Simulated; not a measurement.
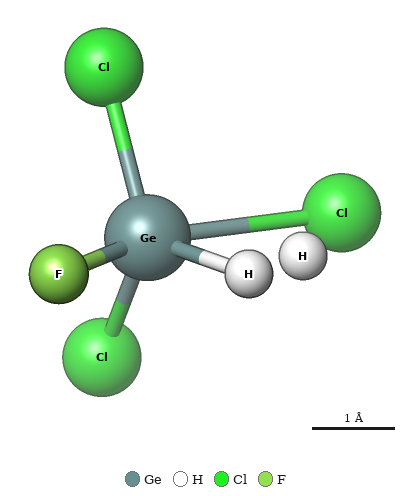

The starting structure (ball-and-stick view, seen at a tilt). Sticks mark near contacts. Bond lengths as drawn: Cl–Ge 2.17 to 2.56 Å, F–Ge 1.77 Å and Ge–H 1.81 Å.

Molecular dynamics of GeH2Cl3F (part 1 of 5)

GeH2Cl3F, computed with RKS BLYP/def2-SVP.

It belongs to a series of runs on one base structure; here: dynamics from the highest image of the converged band.

Input file
```yaml
crystal:
  periodic: [false, false, false]
  atoms:
    - { symbol: Ge, position_ang: [0.1446, 0.340765, -0.065744] }
    - { symbol: H, position_ang: [0.12257, -0.211412, 1.659585] }
    - { symbol: Cl, position_ang: [1.864184, -0.123282, -1.302996] }
    - { symbol: Cl, position_ang: [-1.277072, 1.840373, -0.724647] }
    - { symbol: F, position_ang: [-0.814324, -1.13411, -0.257047] }
    - { symbol: Cl, position_ang: [1.438322, 1.9762, 1.426526] }
    - { symbol: H, position_ang: [0.64162, 0.562166, 1.863322] }
basis:
  gaussian: { orbitals: def2-SVP }
hamiltonian:
  xc: blyp
md:
  timestep: 0.5
  n_steps: 200
  ensemble: nve
  temperature: 300.0
  initial_velocities: maxwell_boltzmann
  seed: 5596
```

Machine: 2 threads of Arm Neoverse V1, 24 GiB of memory available, shared host.

Launched with:
```bash
dft run input.yaml --threads 2 --pin off --max-ram 3072MiB --backend cpu --events-out ev --progress --plain --runs-dir out
```

The program's output
```
Engine: dft, aarch64-unknown-linux-gnu
Functional definition: BLYP
  parameter beta = 0.0042
  parameter a = 0.04918
  parameter b = 0.132
  parameter c = 0.2533
  parameter d = 0.349
  exchange = b88_x(beta = beta)
  correlation = lyp_c(a = a, b = b, c = c, d = d)
1200 factors; their error is unknown
mean field evaluation 1: about -96813.4075 eV, gradient 4.7e1 eV
mean field evaluation 2: about -96780.8932 eV, gradient 1.5e2 eV
mean field evaluation 4: about -96816.6384 eV, gradient 1.1e1 eV
mean field evaluation 8: about -96816.9013 eV, gradient 9.9e-2 eV
mean field evaluation 16: about -96816.8220 eV, gradient 4.3e-5 eV
mean field -96816.82202823 eV, -3557.9525847386 hartree, gradient 4.3e-5 eV, S^2 0.000000; 0 other end points of the search recorded, 0 dependent functions left out
the calculation of the forces begins
reference -96816.82234379 eV, -3557.9525963352 hartree; 47, 47 occupied and 63, 63 virtual orbitals, 1200 factors
md step     0: t =     0.00 fs  T =   300.0 K  F+E_penalty+E_count = -96816.82202823 eV  E_kin = 0.193890 eV  conserved = -96816.62813823 eV  (27 SCF iters)
these checks for a lower state are left out or cut short: starts, cluster_reference, orbital_swaps, neighbouring_geometries, increment
1200 factors; their error is unknown
mean field -96816.82121106 eV, -3557.9525547082 hartree, gradient 1.6e-5 eV, S^2 0.000000; 0 other end points of the search recorded, 0 dependent functions left out
the calculation of the forces begins
reference -96816.82152663 eV, -3557.9525663051 hartree; 47, 47 occupied and 63, 63 virtual orbitals, 1200 factors
md step     1: t =     0.50 fs  T =   298.7 K  F+E_penalty+E_count = -96816.82121106 eV  E_kin = 0.193077 eV  conserved = -96816.62813418 eV  (30 SCF iters)
[... from here on the SCF iterations and repeated set-up lines of each step are left out, up to the last step ...]
md step     2: t =     1.00 fs  T =   295.1 K  F+E_penalty+E_count = -96816.81882930 eV  E_kin = 0.190707 eV  conserved = -96816.62812243 eV  (31 SCF iters)
md step     3: t =     1.50 fs  T =   289.3 K  F+E_penalty+E_count = -96816.81506867 eV  E_kin = 0.186964 eV  conserved = -96816.62810434 eV  (30 SCF iters)
md step     4: t =     2.00 fs  T =   281.8 K  F+E_penalty+E_count = -96816.81021128 eV  E_kin = 0.182129 eV  conserved = -96816.62808268 eV  (30 SCF iters)
md step     5: t =     2.50 fs  T =   273.2 K  F+E_penalty+E_count = -96816.80460122 eV  E_kin = 0.176542 eV  conserved = -96816.62805917 eV  (31 SCF iters)
md step     6: t =     3.00 fs  T =   263.9 K  F+E_penalty+E_count = -96816.79861293 eV  E_kin = 0.170577 eV  conserved = -96816.62803572 eV  (31 SCF iters)
md step     7: t =     3.50 fs  T =   254.7 K  F+E_penalty+E_count = -96816.79261983 eV  E_kin = 0.164606 eV  conserved = -96816.62801404 eV  (31 SCF iters)
md step     8: t =     4.00 fs  T =   246.0 K  F+E_penalty+E_count = -96816.78696685 eV  E_kin = 0.158971 eV  conserved = -96816.62799554 eV  (31 SCF iters)
md step     9: t =     4.50 fs  T =   238.2 K  F+E_penalty+E_count = -96816.78194718 eV  E_kin = 0.153966 eV  conserved = -96816.62798144 eV  (31 SCF iters)
md step    10: t =     5.00 fs  T =   231.8 K  F+E_penalty+E_count = -96816.77778288 eV  E_kin = 0.149810 eV  conserved = -96816.62797276 eV  (30 SCF iters)
md step    11: t =     5.50 fs  T =   226.9 K  F+E_penalty+E_count = -96816.77460905 eV  E_kin = 0.146639 eV  conserved = -96816.62797033 eV  (30 SCF iters)
md step    12: t =     6.00 fs  T =   223.6 K  F+E_penalty+E_count = -96816.77246172 eV  E_kin = 0.144487 eV  conserved = -96816.62797485 eV  (31 SCF iters)
md step    13: t =     6.50 fs  T =   221.7 K  F+E_penalty+E_count = -96816.77126952 eV  E_kin = 0.143283 eV  conserved = -96816.62798663 eV  (31 SCF iters)
md step    14: t =     7.00 fs  T =   221.0 K  F+E_penalty+E_count = -96816.77085197 eV  E_kin = 0.142847 eV  conserved = -96816.62800540 eV  (31 SCF iters)
md step    15: t =     7.50 fs  T =   221.1 K  F+E_penalty+E_count = -96816.77092778 eV  E_kin = 0.142898 eV  conserved = -96816.62802995 eV  (31 SCF iters)
md step    16: t =     8.00 fs  T =   221.4 K  F+E_penalty+E_count = -96816.77113975 eV  E_kin = 0.143082 eV  conserved = -96816.62805740 eV  (31 SCF iters)
md step    17: t =     8.50 fs  T =   221.3 K  F+E_penalty+E_count = -96816.77110446 eV  E_kin = 0.143022 eV  conserved = -96816.62808292 eV  (28 SCF iters)
md step    18: t =     9.00 fs  T =   220.3 K  F+E_penalty+E_count = -96816.77049257 eV  E_kin = 0.142393 eV  conserved = -96816.62809908 eV  (30 SCF iters)
md step    19: t =     9.50 fs  T =   218.2 K  F+E_penalty+E_count = -96816.76914023 eV  E_kin = 0.141043 eV  conserved = -96816.62809771 eV  (30 SCF iters)
md step    20: t =    10.00 fs  T =   215.2 K  F+E_penalty+E_count = -96816.76717023 eV  E_kin = 0.139098 eV  conserved = -96816.62807226 eV  (31 SCF iters)
md step    21: t =    10.50 fs  T =   212.1 K  F+E_penalty+E_count = -96816.76507926 eV  E_kin = 0.137057 eV  conserved = -96816.62802246 eV  (31 SCF iters)
md step    22: t =    11.00 fs  T =   210.1 K  F+E_penalty+E_count = -96816.76372373 eV  E_kin = 0.135765 eV  conserved = -96816.62795843 eV  (30 SCF iters)
md step    23: t =    11.50 fs  T =   210.8 K  F+E_penalty+E_count = -96816.76414754 eV  E_kin = 0.136246 eV  conserved = -96816.62790115 eV  (29 SCF iters)
md step    24: t =    12.00 fs  T =   215.7 K  F+E_penalty+E_count = -96816.76725762 eV  E_kin = 0.139383 eV  conserved = -96816.62787438 eV  (30 SCF iters)
md step    25: t =    12.50 fs  T =   225.2 K  F+E_penalty+E_count = -96816.77346174 eV  E_kin = 0.145569 eV  conserved = -96816.62789314 eV  (31 SCF iters)
md step    26: t =    13.00 fs  T =   239.0 K  F+E_penalty+E_count = -96816.78244966 eV  E_kin = 0.154495 eV  conserved = -96816.62795431 eV  (31 SCF iters)
md step    27: t =    13.50 fs  T =   255.6 K  F+E_penalty+E_count = -96816.79325857 eV  E_kin = 0.165224 eV  conserved = -96816.62803487 eV  (30 SCF iters)
md step    28: t =    14.00 fs  T =   273.1 K  F+E_penalty+E_count = -96816.80462205 eV  E_kin = 0.176517 eV  conserved = -96816.62810467 eV  (31 SCF iters)
md step    29: t =    14.50 fs  T =   289.8 K  F+E_penalty+E_count = -96816.81543458 eV  E_kin = 0.187296 eV  conserved = -96816.62813899 eV  (30 SCF iters)
md step    30: t =    15.00 fs  T =   304.8 K  F+E_penalty+E_count = -96816.82513385 eV  E_kin = 0.197006 eV  conserved = -96816.62812778 eV  (31 SCF iters)
md step    31: t =    15.50 fs  T =   318.4 K  F+E_penalty+E_count = -96816.83386968 eV  E_kin = 0.205795 eV  conserved = -96816.62807505 eV  (31 SCF iters)
md step    32: t =    16.00 fs  T =   331.8 K  F+E_penalty+E_count = -96816.84245193 eV  E_kin = 0.214458 eV  conserved = -96816.62799439 eV  (30 SCF iters)
md step    33: t =    16.50 fs  T =   347.0 K  F+E_penalty+E_count = -96816.85213893 eV  E_kin = 0.224234 eV  conserved = -96816.62790461 eV  (30 SCF iters)
md step    34: t =    17.00 fs  T =   365.9 K  F+E_penalty+E_count = -96816.86433903 eV  E_kin = 0.236512 eV  conserved = -96816.62782704 eV  (29 SCF iters)
md step    35: t =    17.50 fs  T =   390.7 K  F+E_penalty+E_count = -96816.88027325 eV  E_kin = 0.252489 eV  conserved = -96816.62778406 eV  (30 SCF iters)
md step    36: t =    18.00 fs  T =   422.1 K  F+E_penalty+E_count = -96816.90062593 eV  E_kin = 0.272828 eV  conserved = -96816.62779793 eV  (29 SCF iters)
md step    37: t =    18.50 fs  T =   460.1 K  F+E_penalty+E_count = -96816.92521591 eV  E_kin = 0.297331 eV  conserved = -96816.62788529 eV  (30 SCF iters)
md step    38: t =    19.00 fs  T =   502.4 K  F+E_penalty+E_count = -96816.95277813 eV  E_kin = 0.324733 eV  conserved = -96816.62804499 eV  (30 SCF iters)
md step    39: t =    19.50 fs  T =   545.9 K  F+E_penalty+E_count = -96816.98104000 eV  E_kin = 0.352799 eV  conserved = -96816.62824107 eV  (30 SCF iters)
md step    40: t =    20.00 fs  T =   586.3 K  F+E_penalty+E_count = -96817.00734046 eV  E_kin = 0.378950 eV  conserved = -96816.62839027 eV  (30 SCF iters)
md step    41: t =    20.50 fs  T =   621.3 K  F+E_penalty+E_count = -96817.02991401 eV  E_kin = 0.401529 eV  conserved = -96816.62838511 eV  (30 SCF iters)
md step    42: t =    21.00 fs  T =   651.8 K  F+E_penalty+E_count = -96817.04942231 eV  E_kin = 0.421247 eV  conserved = -96816.62817505 eV  (30 SCF iters)
md step    43: t =    21.50 fs  T =   683.4 K  F+E_penalty+E_count = -96817.06951432 eV  E_kin = 0.441651 eV  conserved = -96816.62786319 eV  (30 SCF iters)
md step    44: t =    22.00 fs  T =   723.2 K  F+E_penalty+E_count = -96817.09510565 eV  E_kin = 0.467414 eV  conserved = -96816.62769164 eV  (30 SCF iters)
md step    45: t =    22.50 fs  T =   775.1 K  F+E_penalty+E_count = -96817.12880420 eV  E_kin = 0.500970 eV  conserved = -96816.62783394 eV  (30 SCF iters)
md step    46: t =    23.00 fs  T =   835.9 K  F+E_penalty+E_count = -96817.16843400 eV  E_kin = 0.540225 eV  conserved = -96816.62820895 eV  (30 SCF iters)
md step    47: t =    23.50 fs  T =   897.0 K  F+E_penalty+E_count = -96817.20825906 eV  E_kin = 0.579705 eV  conserved = -96816.62855392 eV  (29 SCF iters)
md step    48: t =    24.00 fs  T =   950.3 K  F+E_penalty+E_count = -96817.24287252 eV  E_kin = 0.614208 eV  conserved = -96816.62866475 eV  (30 SCF iters)
md step    49: t =    24.50 fs  T =   993.0 K  F+E_penalty+E_count = -96817.27032553 eV  E_kin = 0.641800 eV  conserved = -96816.62852586 eV  (30 SCF iters)
md step    50: t =    25.00 fs  T =  1027.8 K  F+E_penalty+E_count = -96817.29252770 eV  E_kin = 0.664274 eV  conserved = -96816.62825409 eV  (29 SCF iters)
md step    51: t =    25.50 fs  T =  1060.8 K  F+E_penalty+E_count = -96817.31355801 eV  E_kin = 0.685565 eV  conserved = -96816.62799323 eV  (30 SCF iters)
md step    52: t =    26.00 fs  T =  1097.9 K  F+E_penalty+E_count = -96817.33742704 eV  E_kin = 0.709575 eV  conserved = -96816.62785198 eV  (31 SCF iters)
md step    53: t =    26.50 fs  T =  1142.5 K  F+E_penalty+E_count = -96817.36631597 eV  E_kin = 0.738429 eV  conserved = -96816.62788703 eV  (30 SCF iters)
md step    54: t =    27.00 fs  T =  1193.8 K  F+E_penalty+E_count = -96817.39965469 eV  E_kin = 0.771557 eV  conserved = -96816.62809722 eV  (30 SCF iters)
md step    55: t =    27.50 fs  T =  1246.7 K  F+E_penalty+E_count = -96817.43416855 eV  E_kin = 0.805755 eV  conserved = -96816.62841384 eV  (30 SCF iters)
md step    56: t =    28.00 fs  T =  1294.1 K  F+E_penalty+E_count = -96817.46505059 eV  E_kin = 0.836361 eV  conserved = -96816.62868965 eV  (29 SCF iters)
md step    57: t =    28.50 fs  T =  1330.0 K  F+E_penalty+E_count = -96817.48830946 eV  E_kin = 0.859573 eV  conserved = -96816.62873686 eV  (31 SCF iters)
md step    58: t =    29.00 fs  T =  1354.1 K  F+E_penalty+E_count = -96817.50358903 eV  E_kin = 0.875137 eV  conserved = -96816.62845187 eV  (30 SCF iters)
md step    59: t =    29.50 fs  T =  1373.3 K  F+E_penalty+E_count = -96817.51551077 eV  E_kin = 0.887533 eV  conserved = -96816.62797826 eV  (30 SCF iters)
md step    60: t =    30.00 fs  T =  1398.2 K  F+E_penalty+E_count = -96817.53131682 eV  E_kin = 0.903635 eV  conserved = -96816.62768171 eV  (30 SCF iters)
md step    61: t =    30.50 fs  T =  1435.3 K  F+E_penalty+E_count = -96817.55542880 eV  E_kin = 0.927604 eV  conserved = -96816.62782528 eV  (31 SCF iters)
md step    62: t =    31.00 fs  T =  1481.3 K  F+E_penalty+E_count = -96817.58566452 eV  E_kin = 0.957390 eV  conserved = -96816.62827473 eV  (30 SCF iters)
md step    63: t =    31.50 fs  T =  1526.4 K  F+E_penalty+E_count = -96817.61516543 eV  E_kin = 0.986514 eV  conserved = -96816.62865144 eV  (29 SCF iters)
md step    64: t =    32.00 fs  T =  1561.6 K  F+E_penalty+E_count = -96817.63795415 eV  E_kin = 1.009244 eV  conserved = -96816.62870990 eV  (30 SCF iters)
md step    65: t =    32.50 fs  T =  1584.9 K  F+E_penalty+E_count = -96817.65278066 eV  E_kin = 1.024306 eV  conserved = -96816.62847498 eV  (30 SCF iters)
md step    66: t =    33.00 fs  T =  1601.2 K  F+E_penalty+E_count = -96817.66297118 eV  E_kin = 1.034845 eV  conserved = -96816.62812587 eV  (30 SCF iters)
md step    67: t =    33.50 fs  T =  1618.4 K  F+E_penalty+E_count = -96817.67379703 eV  E_kin = 1.045956 eV  conserved = -96816.62784130 eV  (29 SCF iters)
md step    68: t =    34.00 fs  T =  1643.1 K  F+E_penalty+E_count = -96817.68965271 eV  E_kin = 1.061919 eV  conserved = -96816.62773327 eV  (30 SCF iters)
md step    69: t =    34.50 fs  T =  1677.8 K  F+E_penalty+E_count = -96817.71221056 eV  E_kin = 1.084372 eV  conserved = -96816.62783856 eV  (30 SCF iters)
md step    70: t =    35.00 fs  T =  1720.1 K  F+E_penalty+E_count = -96817.73980360 eV  E_kin = 1.111683 eV  conserved = -96816.62812070 eV  (27 SCF iters)
md step    71: t =    35.50 fs  T =  1763.2 K  F+E_penalty+E_count = -96817.76804792 eV  E_kin = 1.139584 eV  conserved = -96816.62846377 eV  (28 SCF iters)
md step    72: t =    36.00 fs  T =  1799.6 K  F+E_penalty+E_count = -96817.79174768 eV  E_kin = 1.163066 eV  conserved = -96816.62868199 eV  (29 SCF iters)
md step    73: t =    36.50 fs  T =  1824.6 K  F+E_penalty+E_count = -96817.80780847 eV  E_kin = 1.179213 eV  conserved = -96816.62859534 eV  (29 SCF iters)
md step    74: t =    37.00 fs  T =  1840.8 K  F+E_penalty+E_count = -96817.81788047 eV  E_kin = 1.189693 eV  conserved = -96816.62818797 eV  (29 SCF iters)
md step    75: t =    37.50 fs  T =  1857.7 K  F+E_penalty+E_count = -96817.82834646 eV  E_kin = 1.200618 eV  conserved = -96816.62772857 eV  (29 SCF iters)
md step    76: t =    38.00 fs  T =  1885.4 K  F+E_penalty+E_count = -96817.84615231 eV  E_kin = 1.218545 eV  conserved = -96816.62760691 eV  (29 SCF iters)
md step    77: t =    38.50 fs  T =  1926.6 K  F+E_penalty+E_count = -96817.87311287 eV  E_kin = 1.245178 eV  conserved = -96816.62793496 eV  (30 SCF iters)
md step    78: t =    39.00 fs  T =  1974.1 K  F+E_penalty+E_count = -96817.90430373 eV  E_kin = 1.275886 eV  conserved = -96816.62841764 eV  (30 SCF iters)
md step    79: t =    39.50 fs  T =  2017.1 K  F+E_penalty+E_count = -96817.93231497 eV  E_kin = 1.303634 eV  conserved = -96816.62868115 eV  (29 SCF iters)
md step    80: t =    40.00 fs  T =  2049.0 K  F+E_penalty+E_count = -96817.95284507 eV  E_kin = 1.324248 eV  conserved = -96816.62859696 eV  (29 SCF iters)
md step    81: t =    40.50 fs  T =  2071.1 K  F+E_penalty+E_count = -96817.96686020 eV  E_kin = 1.338574 eV  conserved = -96816.62828604 eV  (30 SCF iters)
md step    82: t =    41.00 fs  T =  2090.4 K  F+E_penalty+E_count = -96817.97896782 eV  E_kin = 1.351020 eV  conserved = -96816.62794763 eV  (30 SCF iters)
md step    83: t =    41.50 fs  T =  2114.6 K  F+E_penalty+E_count = -96817.99437424 eV  E_kin = 1.366637 eV  conserved = -96816.62773751 eV  (28 SCF iters)
md step    84: t =    42.00 fs  T =  2148.6 K  F+E_penalty+E_count = -96818.01636732 eV  E_kin = 1.388634 eV  conserved = -96816.62773288 eV  (28 SCF iters)
md step    85: t =    42.50 fs  T =  2192.6 K  F+E_penalty+E_count = -96818.04501956 eV  E_kin = 1.417084 eV  conserved = -96816.62793555 eV  (28 SCF iters)
md step    86: t =    43.00 fs  T =  2241.8 K  F+E_penalty+E_count = -96818.07715648 eV  E_kin = 1.448884 eV  conserved = -96816.62827237 eV  (28 SCF iters)
md step    87: t =    43.50 fs  T =  2288.4 K  F+E_penalty+E_count = -96818.10759103 eV  E_kin = 1.479001 eV  conserved = -96816.62859028 eV  (27 SCF iters)
md step    88: t =    44.00 fs  T =  2325.4 K  F+E_penalty+E_count = -96818.13159436 eV  E_kin = 1.502905 eV  conserved = -96816.62868892 eV  (27 SCF iters)
md step    89: t =    44.50 fs  T =  2351.1 K  F+E_penalty+E_count = -96818.14795452 eV  E_kin = 1.519514 eV  conserved = -96816.62844033 eV  (27 SCF iters)
md step    90: t =    45.00 fs  T =  2371.6 K  F+E_penalty+E_count = -96818.16071889 eV  E_kin = 1.532757 eV  conserved = -96816.62796225 eV  (28 SCF iters)
md step    91: t =    45.50 fs  T =  2397.6 K  F+E_penalty+E_count = -96818.17720939 eV  E_kin = 1.549586 eV  conserved = -96816.62762346 eV  (28 SCF iters)
md step    92: t =    46.00 fs  T =  2436.6 K  F+E_penalty+E_count = -96818.20250569 eV  E_kin = 1.574776 eV  conserved = -96816.62772950 eV  (28 SCF iters)
md step    93: t =    46.50 fs  T =  2486.2 K  F+E_penalty+E_count = -96818.23503025 eV  E_kin = 1.606844 eV  conserved = -96816.62818650 eV  (28 SCF iters)
md step    94: t =    47.00 fs  T =  2536.4 K  F+E_penalty+E_count = -96818.26789635 eV  E_kin = 1.639288 eV  conserved = -96816.62860806 eV  (28 SCF iters)
md step    95: t =    47.50 fs  T =  2577.5 K  F+E_penalty+E_count = -96818.29454470 eV  E_kin = 1.665832 eV  conserved = -96816.62871241 eV  (27 SCF iters)
md step    96: t =    48.00 fs  T =  2606.5 K  F+E_penalty+E_count = -96818.31308630 eV  E_kin = 1.684583 eV  conserved = -96816.62850337 eV  (27 SCF iters)
md step    97: t =    48.50 fs  T =  2627.8 K  F+E_penalty+E_count = -96818.32648800 eV  E_kin = 1.698327 eV  conserved = -96816.62816052 eV  (29 SCF iters)
md step    98: t =    49.00 fs  T =  2649.1 K  F+E_penalty+E_count = -96818.33996029 eV  E_kin = 1.712088 eV  conserved = -96816.62787223 eV  (28 SCF iters)
md step    99: t =    49.50 fs  T =  2677.1 K  F+E_penalty+E_count = -96818.35799816 eV  E_kin = 1.730240 eV  conserved = -96816.62775837 eV  (28 SCF iters)
md step   100: t =    50.00 fs  T =  2714.8 K  F+E_penalty+E_count = -96818.38240486 eV  E_kin = 1.754545 eV  conserved = -96816.62786035 eV  (28 SCF iters)
md step   101: t =    50.50 fs  T =  2759.5 K  F+E_penalty+E_count = -96818.41159027 eV  E_kin = 1.783445 eV  conserved = -96816.62814535 eV  (28 SCF iters)
md step   102: t =    51.00 fs  T =  2804.6 K  F+E_penalty+E_count = -96818.44112899 eV  E_kin = 1.812627 eV  conserved = -96816.62850211 eV  (28 SCF iters)
md step   103: t =    51.50 fs  T =  2842.1 K  F+E_penalty+E_count = -96818.46559834 eV  E_kin = 1.836850 eV  conserved = -96816.62874786 eV  (27 SCF iters)
md step   104: t =    52.00 fs  T =  2866.7 K  F+E_penalty+E_count = -96818.48146755 eV  E_kin = 1.852773 eV  conserved = -96816.62869485 eV  (27 SCF iters)
md step   105: t =    52.50 fs  T =  2880.3 K  F+E_penalty+E_count = -96818.48985789 eV  E_kin = 1.861546 eV  conserved = -96816.62831156 eV  (28 SCF iters)
md step   106: t =    53.00 fs  T =  2891.7 K  F+E_penalty+E_count = -96818.49678254 eV  E_kin = 1.868932 eV  conserved = -96816.62785101 eV  (27 SCF iters)
md step   107: t =    53.50 fs  T =  2911.2 K  F+E_penalty+E_count = -96818.50921121 eV  E_kin = 1.881505 eV  conserved = -96816.62770639 eV  (28 SCF iters)
md step   108: t =    54.00 fs  T =  2941.8 K  F+E_penalty+E_count = -96818.52931036 eV  E_kin = 1.901292 eV  conserved = -96816.62801876 eV  (28 SCF iters)
md step   109: t =    54.50 fs  T =  2976.8 K  F+E_penalty+E_count = -96818.55243109 eV  E_kin = 1.923917 eV  conserved = -96816.62851367 eV  (28 SCF iters)
md step   110: t =    55.00 fs  T =  3005.2 K  F+E_penalty+E_count = -96818.57105814 eV  E_kin = 1.942250 eV  conserved = -96816.62880849 eV  (27 SCF iters)
md step   111: t =    55.50 fs  T =  3019.9 K  F+E_penalty+E_count = -96818.58049565 eV  E_kin = 1.951742 eV  conserved = -96816.62875387 eV  (26 SCF iters)
md step   112: t =    56.00 fs  T =  3021.6 K  F+E_penalty+E_count = -96818.58131437 eV  E_kin = 1.952855 eV  conserved = -96816.62845921 eV  (28 SCF iters)
md step   113: t =    56.50 fs  T =  3016.8 K  F+E_penalty+E_count = -96818.57790866 eV  E_kin = 1.949785 eV  conserved = -96816.62812401 eV  (27 SCF iters)
md step   114: t =    57.00 fs  T =  3013.4 K  F+E_penalty+E_count = -96818.57546909 eV  E_kin = 1.947560 eV  conserved = -96816.62790878 eV  (27 SCF iters)
```

The BLYP/def2-SVP dynamics run behind this (7 atoms in its input) took 6.6 min of wall time on 2 threads of Arm Neoverse V1. The machine was shared, and the program was a development build.
